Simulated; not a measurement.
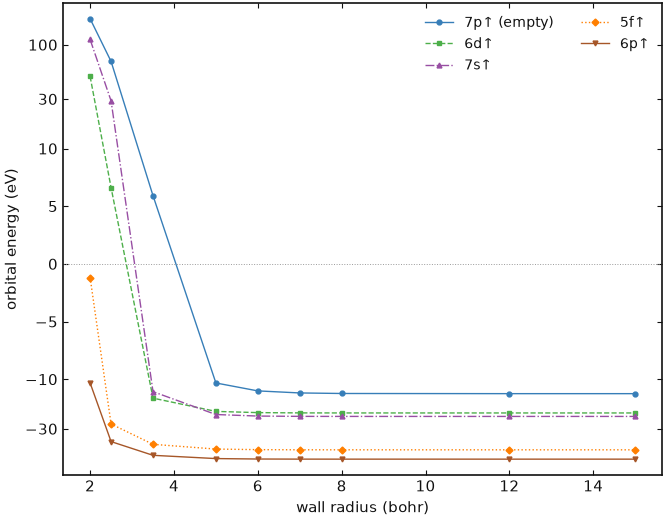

The Sg²⁺ ion in the configuration [Rn] 5f14 6d3 7s1 (high spin). It is put inside a hard spherical wall of varying radius. Level of theory: scalar-relativistic Kohn-Sham, PBE, spin-polarised, spherical densities, point nucleus. Computed with the in-house radial solver. The plot shows the outer orbital energies (spin up), on a scale that is linear within ±10 eV and logarithmic beyond.

**How do the levels move, and do any cross?**

The levels rise as the wall closes in: 6d↑ goes from −21.1 eV at 15 bohr to 49.4 eV at 2 bohr and passes zero between 3.5 and 2.5 bohr. On compression 6d↑ drops below 7s↑ between 5 and 3.5 bohr; the level of higher l rises less. The fastest to rise is 7p↑ (by 191.6 eV), the slowest 5f↑ (by 46.7 eV): the wall presses hardest on the most extended orbitals.

Run times: 9 timed runs behind this took 0.53 to 0.6 s of wall time each (median 0.55 s), on one thread (processor not recorded).
